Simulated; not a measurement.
**Molecular dynamics of TiH$_{5}$O$_{4}$F (part 1 of 5)**

System: TiH$_{5}$O$_{4}$F.
Method: RKS PBE0-D4/def2-SVP.

It belongs to a series of runs on one base structure; here: dynamics from the highest image of the converged band. Figures and captions count atoms from 1; the log counts them from 0 in places.

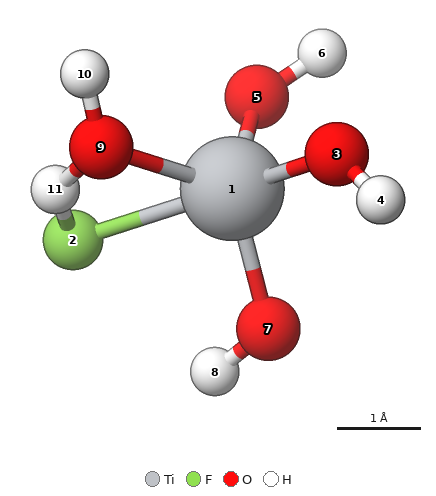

Fig. 1: The input geometry (ball-and-stick view, seen at a tilt; atoms are numbered from 1 in the order of the input). Sticks mark near contacts.

Input
```yaml
crystal:
  periodic: [false, false, false]
  atoms:
    - { symbol: Ti, position_ang: [0.172308, 0.129738, 0.006763] }
    - { symbol: F, position_ang: [-0.659038, 0.282533, 2.006806] }
    - { symbol: O, position_ang: [1.365241, -0.0465, -1.289115] }
    - { symbol: H, position_ang: [1.860309, -0.813845, -1.59162] }
    - { symbol: O, position_ang: [-1.025483, 1.247236, -0.678838] }
    - { symbol: H, position_ang: [-1.107256, 1.501841, -1.603444] }
    - { symbol: O, position_ang: [-0.40116, -1.556386, 0.137674] }
    - { symbol: H, position_ang: [-0.951129, -1.763595, 0.904631] }
    - { symbol: O, position_ang: [1.339037, 0.978195, 1.374077] }
    - { symbol: H, position_ang: [1.766819, 1.83454, 1.282774] }
    - { symbol: H, position_ang: [0.348654, 0.803746, 2.037791] }
basis:
  gaussian: { orbitals: def2-SVP }
hamiltonian:
  xc: pbe0
  dispersion: d4
md:
  timestep: 0.5
  n_steps: 200
  ensemble: nve
  temperature: 100.0
  initial_velocities: maxwell_boltzmann
  seed: 7162
```

Command:
```bash
dft run input.yaml --threads 4 --pin off --max-ram 5120MiB --backend cpu --events-out ev --progress --plain --runs-dir out
```

Log
```
Engine: dft, aarch64-unknown-linux-gnu
Functional definition: PBE0
  parameter a = 0.25
  parameter kappa = 0.804
  parameter beta = 0.06672455060314922
  exchange = (1 - a)*pbe_x(kappa = kappa, mu = beta*pi^2/3) + a*exact_x
  correlation = pbe_c(beta = beta)
1380 factors; integrals over basis functions are off by at most 3.6e-4 eV
mean field evaluation 1: about -34060.6072 eV, gradient 1.0e2 eV
mean field evaluation 2: about -33709.3836 eV, gradient 4.4e2 eV
mean field evaluation 4: about -34077.6680 eV, gradient 2.9e1 eV
mean field evaluation 8: about -34079.3412 eV, gradient 1.7e-1 eV
mean field evaluation 16: about -34079.3873 eV, gradient 1.9e-4 eV
mean field -34079.38734638 eV, -1252.3943851412 hartree, gradient 5.1e-5 eV, S^2 0.000000; 0 other end points of the search recorded, 0 dependent functions left out
the calculation of the forces begins
reference -34079.38742880 eV, -1252.3943881701 hartree; 34, 34 occupied and 92, 92 virtual orbitals, 1380 factors
md step     0: t =     0.00 fs  T =   100.0 K  F+E_penalty+E_count = -34079.57451047 eV  E_kin = 0.116334 eV  conserved = -34079.45817647 eV  (31 SCF iters)
these checks for a lower state are left out or cut short: starts, cluster_reference, orbital_swaps, neighbouring_geometries, increment
1380 factors; integrals over basis functions are off by at most 3.7e-4 eV
mean field -34079.38564623 eV, -1252.3943226619 hartree, gradient 2.3e-5 eV, S^2 0.000000; 0 other end points of the search recorded, 0 dependent functions left out
the calculation of the forces begins
reference -34079.38572872 eV, -1252.3943256930 hartree; 34, 34 occupied and 92, 92 virtual orbitals, 1380 factors
md step     1: t =     0.50 fs  T =    98.4 K  F+E_penalty+E_count = -34079.57262735 eV  E_kin = 0.114510 eV  conserved = -34079.45811766 eV  (36 SCF iters)
[... from here on the SCF iterations and repeated set-up lines of each step are left out, up to the last step ...]
md step     2: t =     1.00 fs  T =    94.5 K  F+E_penalty+E_count = -34079.56789317 eV  E_kin = 0.109923 eV  conserved = -34079.45797043 eV  (36 SCF iters)
md step     3: t =     1.50 fs  T =    90.0 K  F+E_penalty+E_count = -34079.56257129 eV  E_kin = 0.104757 eV  conserved = -34079.45781421 eV  (36 SCF iters)
md step     4: t =     2.00 fs  T =    87.1 K  F+E_penalty+E_count = -34079.55905569 eV  E_kin = 0.101318 eV  conserved = -34079.45773793 eV  (36 SCF iters)
md step     5: t =     2.50 fs  T =    86.6 K  F+E_penalty+E_count = -34079.55851648 eV  E_kin = 0.100732 eV  conserved = -34079.45778468 eV  (36 SCF iters)
md step     6: t =     3.00 fs  T =    88.0 K  F+E_penalty+E_count = -34079.56024578 eV  E_kin = 0.102322 eV  conserved = -34079.45792362 eV  (36 SCF iters)
md step     7: t =     3.50 fs  T =    89.4 K  F+E_penalty+E_count = -34079.56211943 eV  E_kin = 0.104047 eV  conserved = -34079.45807234 eV  (36 SCF iters)
md step     8: t =     4.00 fs  T =    89.1 K  F+E_penalty+E_count = -34079.56185075 eV  E_kin = 0.103702 eV  conserved = -34079.45814905 eV  (35 SCF iters)
md step     9: t =     4.50 fs  T =    86.1 K  F+E_penalty+E_count = -34079.55825075 eV  E_kin = 0.100134 eV  conserved = -34079.45811687 eV  (36 SCF iters)
md step    10: t =     5.00 fs  T =    80.6 K  F+E_penalty+E_count = -34079.55181285 eV  E_kin = 0.093817 eV  conserved = -34079.45799586 eV  (36 SCF iters)
md step    11: t =     5.50 fs  T =    74.4 K  F+E_penalty+E_count = -34079.54441417 eV  E_kin = 0.086567 eV  conserved = -34079.45784682 eV  (36 SCF iters)
md step    12: t =     6.00 fs  T =    69.3 K  F+E_penalty+E_count = -34079.53837398 eV  E_kin = 0.080634 eV  conserved = -34079.45774040 eV  (28 SCF iters)
md step    13: t =     6.50 fs  T =    66.7 K  F+E_penalty+E_count = -34079.53534808 eV  E_kin = 0.077622 eV  conserved = -34079.45772633 eV  (28 SCF iters)
md step    14: t =     7.00 fs  T =    66.8 K  F+E_penalty+E_count = -34079.53555336 eV  E_kin = 0.077742 eV  conserved = -34079.45781086 eV  (28 SCF iters)
md step    15: t =     7.50 fs  T =    68.5 K  F+E_penalty+E_count = -34079.53767177 eV  E_kin = 0.079718 eV  conserved = -34079.45795375 eV  (36 SCF iters)
md step    16: t =     8.00 fs  T =    70.0 K  F+E_penalty+E_count = -34079.53949279 eV  E_kin = 0.081411 eV  conserved = -34079.45808209 eV  (36 SCF iters)
md step    17: t =     8.50 fs  T =    69.5 K  F+E_penalty+E_count = -34079.53903687 eV  E_kin = 0.080910 eV  conserved = -34079.45812693 eV  (36 SCF iters)
md step    18: t =     9.00 fs  T =    66.7 K  F+E_penalty+E_count = -34079.53562438 eV  E_kin = 0.077566 eV  conserved = -34079.45805837 eV  (33 SCF iters)
md step    19: t =     9.50 fs  T =    62.3 K  F+E_penalty+E_count = -34079.53032642 eV  E_kin = 0.072419 eV  conserved = -34079.45790752 eV  (36 SCF iters)
md step    20: t =    10.00 fs  T =    58.2 K  F+E_penalty+E_count = -34079.52547207 eV  E_kin = 0.067716 eV  conserved = -34079.45775580 eV  (36 SCF iters)
md step    21: t =    10.50 fs  T =    56.5 K  F+E_penalty+E_count = -34079.52339440 eV  E_kin = 0.065704 eV  conserved = -34079.45769008 eV  (36 SCF iters)
md step    22: t =    11.00 fs  T =    57.9 K  F+E_penalty+E_count = -34079.52510744 eV  E_kin = 0.067359 eV  conserved = -34079.45774817 eV  (36 SCF iters)
md step    23: t =    11.50 fs  T =    61.7 K  F+E_penalty+E_count = -34079.52972856 eV  E_kin = 0.071832 eV  conserved = -34079.45789620 eV  (36 SCF iters)
md step    24: t =    12.00 fs  T =    66.1 K  F+E_penalty+E_count = -34079.53499543 eV  E_kin = 0.076944 eV  conserved = -34079.45805111 eV  (36 SCF iters)
md step    25: t =    12.50 fs  T =    69.1 K  F+E_penalty+E_count = -34079.53852138 eV  E_kin = 0.080386 eV  conserved = -34079.45813570 eV  (36 SCF iters)
md step    26: t =    13.00 fs  T =    69.5 K  F+E_penalty+E_count = -34079.53900083 eV  E_kin = 0.080885 eV  conserved = -34079.45811602 eV  (36 SCF iters)
md step    27: t =    13.50 fs  T =    67.7 K  F+E_penalty+E_count = -34079.53674610 eV  E_kin = 0.078733 eV  conserved = -34079.45801326 eV  (37 SCF iters)
md step    28: t =    14.00 fs  T =    64.9 K  F+E_penalty+E_count = -34079.53337775 eV  E_kin = 0.075492 eV  conserved = -34079.45788544 eV  (36 SCF iters)
md step    29: t =    14.50 fs  T =    62.9 K  F+E_penalty+E_count = -34079.53092455 eV  E_kin = 0.073126 eV  conserved = -34079.45779857 eV  (36 SCF iters)
md step    30: t =    15.00 fs  T =    62.7 K  F+E_penalty+E_count = -34079.53078945 eV  E_kin = 0.072992 eV  conserved = -34079.45779697 eV  (36 SCF iters)
md step    31: t =    15.50 fs  T =    64.6 K  F+E_penalty+E_count = -34079.53305330 eV  E_kin = 0.075171 eV  conserved = -34079.45788277 eV  (37 SCF iters)
md step    32: t =    16.00 fs  T =    67.4 K  F+E_penalty+E_count = -34079.53644017 eV  E_kin = 0.078427 eV  conserved = -34079.45801278 eV  (37 SCF iters)
md step    33: t =    16.50 fs  T =    69.5 K  F+E_penalty+E_count = -34079.53898970 eV  E_kin = 0.080873 eV  conserved = -34079.45811693 eV  (36 SCF iters)
md step    34: t =    17.00 fs  T =    69.6 K  F+E_penalty+E_count = -34079.53914331 eV  E_kin = 0.081011 eV  conserved = -34079.45813183 eV  (37 SCF iters)
md step    35: t =    17.50 fs  T =    67.6 K  F+E_penalty+E_count = -34079.53670778 eV  E_kin = 0.078668 eV  conserved = -34079.45803941 eV  (37 SCF iters)
md step    36: t =    18.00 fs  T =    64.7 K  F+E_penalty+E_count = -34079.53313178 eV  E_kin = 0.075250 eV  conserved = -34079.45788197 eV  (36 SCF iters)
md step    37: t =    18.50 fs  T =    62.8 K  F+E_penalty+E_count = -34079.53084342 eV  E_kin = 0.073097 eV  conserved = -34079.45774647 eV  (33 SCF iters)
md step    38: t =    19.00 fs  T =    63.8 K  F+E_penalty+E_count = -34079.53191603 eV  E_kin = 0.074200 eV  conserved = -34079.45771556 eV  (29 SCF iters)
md step    39: t =    19.50 fs  T =    67.9 K  F+E_penalty+E_count = -34079.53681386 eV  E_kin = 0.079000 eV  conserved = -34079.45781430 eV  (28 SCF iters)
md step    40: t =    20.00 fs  T =    73.9 K  F+E_penalty+E_count = -34079.54401145 eV  E_kin = 0.086019 eV  conserved = -34079.45799274 eV  (36 SCF iters)
md step    41: t =    20.50 fs  T =    79.6 K  F+E_penalty+E_count = -34079.55074849 eV  E_kin = 0.092590 eV  conserved = -34079.45815819 eV  (36 SCF iters)
md step    42: t =    21.00 fs  T =    82.7 K  F+E_penalty+E_count = -34079.55445146 eV  E_kin = 0.096222 eV  conserved = -34079.45822915 eV  (37 SCF iters)
md step    43: t =    21.50 fs  T =    82.4 K  F+E_penalty+E_count = -34079.55399685 eV  E_kin = 0.095821 eV  conserved = -34079.45817604 eV  (37 SCF iters)
md step    44: t =    22.00 fs  T =    79.2 K  F+E_penalty+E_count = -34079.55018916 eV  E_kin = 0.092161 eV  conserved = -34079.45802778 eV  (37 SCF iters)
md step    45: t =    22.50 fs  T =    75.2 K  F+E_penalty+E_count = -34079.54532626 eV  E_kin = 0.087474 eV  conserved = -34079.45785212 eV  (36 SCF iters)
md step    46: t =    23.00 fs  T =    72.6 K  F+E_penalty+E_count = -34079.54214410 eV  E_kin = 0.084419 eV  conserved = -34079.45772493 eV  (27 SCF iters)
md step    47: t =    23.50 fs  T =    73.0 K  F+E_penalty+E_count = -34079.54262828 eV  E_kin = 0.084929 eV  conserved = -34079.45769881 eV  (28 SCF iters)
md step    48: t =    24.00 fs  T =    76.9 K  F+E_penalty+E_count = -34079.54718703 eV  E_kin = 0.089405 eV  conserved = -34079.45778228 eV  (27 SCF iters)
md step    49: t =    24.50 fs  T =    83.0 K  F+E_penalty+E_count = -34079.55452427 eV  E_kin = 0.096591 eV  conserved = -34079.45793359 eV  (36 SCF iters)
md step    50: t =    25.00 fs  T =    89.6 K  F+E_penalty+E_count = -34079.56228296 eV  E_kin = 0.104202 eV  conserved = -34079.45808081 eV  (36 SCF iters)
md step    51: t =    25.50 fs  T =    94.6 K  F+E_penalty+E_count = -34079.56817424 eV  E_kin = 0.110021 eV  conserved = -34079.45815363 eV  (37 SCF iters)
md step    52: t =    26.00 fs  T =    97.1 K  F+E_penalty+E_count = -34079.57106719 eV  E_kin = 0.112947 eV  conserved = -34079.45811999 eV  (36 SCF iters)
md step    53: t =    26.50 fs  T =    97.5 K  F+E_penalty+E_count = -34079.57147318 eV  E_kin = 0.113466 eV  conserved = -34079.45800684 eV  (37 SCF iters)
md step    54: t =    27.00 fs  T =    97.3 K  F+E_penalty+E_count = -34079.57112664 eV  E_kin = 0.113240 eV  conserved = -34079.45788692 eV  (37 SCF iters)
md step    55: t =    27.50 fs  T =    98.0 K  F+E_penalty+E_count = -34079.57187217 eV  E_kin = 0.114038 eV  conserved = -34079.45783452 eV  (37 SCF iters)
md step    56: t =    28.00 fs  T =   100.3 K  F+E_penalty+E_count = -34079.57453308 eV  E_kin = 0.116656 eV  conserved = -34079.45787737 eV  (37 SCF iters)
md step    57: t =    28.50 fs  T =   103.6 K  F+E_penalty+E_count = -34079.57848621 eV  E_kin = 0.120506 eV  conserved = -34079.45798029 eV  (33 SCF iters)
md step    58: t =    29.00 fs  T =   106.7 K  F+E_penalty+E_count = -34079.58218341 eV  E_kin = 0.124109 eV  conserved = -34079.45807408 eV  (37 SCF iters)
md step    59: t =    29.50 fs  T =   108.4 K  F+E_penalty+E_count = -34079.58420053 eV  E_kin = 0.126098 eV  conserved = -34079.45810247 eV  (37 SCF iters)
md step    60: t =    30.00 fs  T =   108.4 K  F+E_penalty+E_count = -34079.58410905 eV  E_kin = 0.126057 eV  conserved = -34079.45805235 eV  (37 SCF iters)
md step    61: t =    30.50 fs  T =   107.2 K  F+E_penalty+E_count = -34079.58269943 eV  E_kin = 0.124747 eV  conserved = -34079.45795271 eV  (37 SCF iters)
md step    62: t =    31.00 fs  T =   106.3 K  F+E_penalty+E_count = -34079.58154018 eV  E_kin = 0.123685 eV  conserved = -34079.45785532 eV  (37 SCF iters)
md step    63: t =    31.50 fs  T =   106.9 K  F+E_penalty+E_count = -34079.58216571 eV  E_kin = 0.124355 eV  conserved = -34079.45781043 eV  (37 SCF iters)
md step    64: t =    32.00 fs  T =   109.5 K  F+E_penalty+E_count = -34079.58527876 eV  E_kin = 0.127433 eV  conserved = -34079.45784596 eV  (37 SCF iters)
md step    65: t =    32.50 fs  T =   113.8 K  F+E_penalty+E_count = -34079.59031011 eV  E_kin = 0.132357 eV  conserved = -34079.45795344 eV  (36 SCF iters)
md step    66: t =    33.00 fs  T =   118.2 K  F+E_penalty+E_count = -34079.59555941 eV  E_kin = 0.137473 eV  conserved = -34079.45808671 eV  (37 SCF iters)
md step    67: t =    33.50 fs  T =   121.0 K  F+E_penalty+E_count = -34079.59892788 eV  E_kin = 0.140749 eV  conserved = -34079.45817838 eV  (37 SCF iters)
md step    68: t =    34.00 fs  T =   121.0 K  F+E_penalty+E_count = -34079.59897299 eV  E_kin = 0.140801 eV  conserved = -34079.45817160 eV  (36 SCF iters)
md step    69: t =    34.50 fs  T =   118.4 K  F+E_penalty+E_count = -34079.59578796 eV  E_kin = 0.137735 eV  conserved = -34079.45805318 eV  (37 SCF iters)
md step    70: t =    35.00 fs  T =   114.6 K  F+E_penalty+E_count = -34079.59119120 eV  E_kin = 0.133321 eV  conserved = -34079.45787005 eV  (37 SCF iters)
md step    71: t =    35.50 fs  T =   112.0 K  F+E_penalty+E_count = -34079.58798900 eV  E_kin = 0.130276 eV  conserved = -34079.45771261 eV  (37 SCF iters)
md step    72: t =    36.00 fs  T =   112.5 K  F+E_penalty+E_count = -34079.58858809 eV  E_kin = 0.130922 eV  conserved = -34079.45766570 eV  (37 SCF iters)
md step    73: t =    36.50 fs  T =   116.9 K  F+E_penalty+E_count = -34079.59370329 eV  E_kin = 0.135946 eV  conserved = -34079.45775750 eV  (37 SCF iters)
md step    74: t =    37.00 fs  T =   123.8 K  F+E_penalty+E_count = -34079.60193237 eV  E_kin = 0.143990 eV  conserved = -34079.45794225 eV  (36 SCF iters)
md step    75: t =    37.50 fs  T =   130.9 K  F+E_penalty+E_count = -34079.61045240 eV  E_kin = 0.152322 eV  conserved = -34079.45813024 eV  (33 SCF iters)
md step    76: t =    38.00 fs  T =   136.0 K  F+E_penalty+E_count = -34079.61639661 eV  E_kin = 0.158158 eV  conserved = -34079.45823829 eV  (37 SCF iters)
md step    77: t =    38.50 fs  T =   137.5 K  F+E_penalty+E_count = -34079.61814410 eV  E_kin = 0.159917 eV  conserved = -34079.45822732 eV  (37 SCF iters)
md step    78: t =    39.00 fs  T =   135.7 K  F+E_penalty+E_count = -34079.61594000 eV  E_kin = 0.157830 eV  conserved = -34079.45811025 eV  (36 SCF iters)
md step    79: t =    39.50 fs  T =   132.2 K  F+E_penalty+E_count = -34079.61169225 eV  E_kin = 0.153752 eV  conserved = -34079.45794053 eV  (36 SCF iters)
md step    80: t =    40.00 fs  T =   129.2 K  F+E_penalty+E_count = -34079.60812009 eV  E_kin = 0.150329 eV  conserved = -34079.45779063 eV  (36 SCF iters)
md step    81: t =    40.50 fs  T =   128.8 K  F+E_penalty+E_count = -34079.60759928 eV  E_kin = 0.149873 eV  conserved = -34079.45772669 eV  (36 SCF iters)
md step    82: t =    41.00 fs  T =   131.8 K  F+E_penalty+E_count = -34079.61112530 eV  E_kin = 0.153344 eV  conserved = -34079.45778088 eV  (35 SCF iters)
md step    83: t =    41.50 fs  T =   137.4 K  F+E_penalty+E_count = -34079.61783120 eV  E_kin = 0.159900 eV  conserved = -34079.45793108 eV  (36 SCF iters)
md step    84: t =    42.00 fs  T =   143.8 K  F+E_penalty+E_count = -34079.62535588 eV  E_kin = 0.167251 eV  conserved = -34079.45810476 eV  (36 SCF iters)
md step    85: t =    42.50 fs  T =   148.5 K  F+E_penalty+E_count = -34079.63098500 eV  E_kin = 0.172773 eV  conserved = -34079.45821182 eV  (36 SCF iters)
md step    86: t =    43.00 fs  T =   150.3 K  F+E_penalty+E_count = -34079.63302991 eV  E_kin = 0.174832 eV  conserved = -34079.45819776 eV  (36 SCF iters)
md step    87: t =    43.50 fs  T =   149.2 K  F+E_penalty+E_count = -34079.63165613 eV  E_kin = 0.173578 eV  conserved = -34079.45807856 eV  (35 SCF iters)
md step    88: t =    44.00 fs  T =   146.7 K  F+E_penalty+E_count = -34079.62863604 eV  E_kin = 0.170704 eV  conserved = -34079.45793239 eV  (36 SCF iters)
md step    89: t =    44.50 fs  T =   144.7 K  F+E_penalty+E_count = -34079.62617085 eV  E_kin = 0.168324 eV  conserved = -34079.45784689 eV  (35 SCF iters)
md step    90: t =    45.00 fs  T =   144.2 K  F+E_penalty+E_count = -34079.62557134 eV  E_kin = 0.167711 eV  conserved = -34079.45786051 eV  (36 SCF iters)
md step    91: t =    45.50 fs  T =   145.0 K  F+E_penalty+E_count = -34079.62666622 eV  E_kin = 0.168723 eV  conserved = -34079.45794360 eV  (35 SCF iters)
md step    92: t =    46.00 fs  T =   146.3 K  F+E_penalty+E_count = -34079.62823060 eV  E_kin = 0.170202 eV  conserved = -34079.45802869 eV  (36 SCF iters)
md step    93: t =    46.50 fs  T =   146.9 K  F+E_penalty+E_count = -34079.62899562 eV  E_kin = 0.170935 eV  conserved = -34079.45806026 eV  (35 SCF iters)
md step    94: t =    47.00 fs  T =   146.5 K  F+E_penalty+E_count = -34079.62849977 eV  E_kin = 0.170474 eV  conserved = -34079.45802553 eV  (32 SCF iters)
md step    95: t =    47.50 fs  T =   145.6 K  F+E_penalty+E_count = -34079.62729797 eV  E_kin = 0.169344 eV  conserved = -34079.45795417 eV  (36 SCF iters)
md step    96: t =    48.00 fs  T =   144.9 K  F+E_penalty+E_count = -34079.62651745 eV  E_kin = 0.168622 eV  conserved = -34079.45789556 eV  (36 SCF iters)
md step    97: t =    48.50 fs  T =   145.5 K  F+E_penalty+E_count = -34079.62709840 eV  E_kin = 0.169208 eV  conserved = -34079.45788992 eV  (36 SCF iters)
md step    98: t =    49.00 fs  T =   147.2 K  F+E_penalty+E_count = -34079.62916739 eV  E_kin = 0.171221 eV  conserved = -34079.45794606 eV  (36 SCF iters)
md step    99: t =    49.50 fs  T =   149.5 K  F+E_penalty+E_count = -34079.63189728 eV  E_kin = 0.173863 eV  conserved = -34079.45803414 eV  (35 SCF iters)
md step   100: t =    50.00 fs  T =   151.2 K  F+E_penalty+E_count = -34079.63395870 eV  E_kin = 0.175857 eV  conserved = -34079.45810126 eV  (36 SCF iters)
md step   101: t =    50.50 fs  T =   151.5 K  F+E_penalty+E_count = -34079.63432850 eV  E_kin = 0.176226 eV  conserved = -34079.45810243 eV  (36 SCF iters)
md step   102: t =    51.00 fs  T =   150.4 K  F+E_penalty+E_count = -34079.63297976 eV  E_kin = 0.174951 eV  conserved = -34079.45802898 eV  (35 SCF iters)
md step   103: t =    51.50 fs  T =   148.8 K  F+E_penalty+E_count = -34079.63101902 eV  E_kin = 0.173103 eV  conserved = -34079.45791626 eV  (36 SCF iters)
md step   104: t =    52.00 fs  T =   148.1 K  F+E_penalty+E_count = -34079.63015509 eV  E_kin = 0.172331 eV  conserved = -34079.45782451 eV  (36 SCF iters)
md step   105: t =    52.50 fs  T =   149.5 K  F+E_penalty+E_count = -34079.63177234 eV  E_kin = 0.173964 eV  conserved = -34079.45780842 eV  (36 SCF iters)
md step   106: t =    53.00 fs  T =   153.2 K  F+E_penalty+E_count = -34079.63609259 eV  E_kin = 0.178207 eV  conserved = -34079.45788596 eV  (36 SCF iters)
md step   107: t =    53.50 fs  T =   158.1 K  F+E_penalty+E_count = -34079.64190021 eV  E_kin = 0.183875 eV  conserved = -34079.45802479 eV  (36 SCF iters)
md step   108: t =    54.00 fs  T =   162.4 K  F+E_penalty+E_count = -34079.64704251 eV  E_kin = 0.188886 eV  conserved = -34079.45815607 eV  (36 SCF iters)
md step   109: t =    54.50 fs  T =   164.4 K  F+E_penalty+E_count = -34079.64949072 eV  E_kin = 0.191279 eV  conserved = -34079.45821155 eV  (35 SCF iters)
md step   110: t =    55.00 fs  T =   163.5 K  F+E_penalty+E_count = -34079.64839633 eV  E_kin = 0.190236 eV  conserved = -34079.45815996 eV  (35 SCF iters)
md step   111: t =    55.50 fs  T =   160.4 K  F+E_penalty+E_count = -34079.64458254 eV  E_kin = 0.186562 eV  conserved = -34079.45802073 eV  (36 SCF iters)
```

Time and hardware: the PBE0-D4/def2-SVP dynamics run behind this (11 atoms in its input) took 9 min of wall time on 4 threads of Arm Neoverse V1, with a peak memory of 0.35 GiB. The host was shared with other jobs. The program was a development build.
